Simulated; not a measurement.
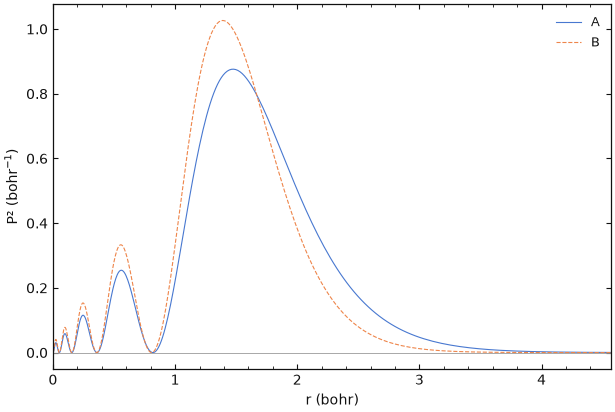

Two charge states of uranium were computed: U³⁺ in [Rn] 5f3 (open shells shared over both j by 2j + 1); U⁸⁺ in [Xe] 4f14 5d10 6s2 6p4 (open shells shared over both j by 2j + 1). The calculation used the in-house radial solver at this level: Dirac Kohn-Sham, PBE, spin-unpolarised, spherical densities, finite nucleus.

The plot shows P² of the 6p1/2 orbital in both runs (large components where relativistic).

### Which curve belongs to which run?

A is U³⁺ in [Rn] 5f3 (open shells shared over both j by 2j + 1) (⟨r⟩ = 1.63 bohr, eigenvalue −52.3 eV); B is U⁸⁺ in [Xe] 4f14 5d10 6s2 6p4 (open shells shared over both j by 2j + 1) (⟨r⟩ = 1.47 bohr, eigenvalue −122.8 eV). Fewer electrons screen less, so the orbital shrinks.

Of two timed runs behind this, the shorter needed 0.2 s of wall time and the longer 0.22 s, on one thread (processor not recorded).
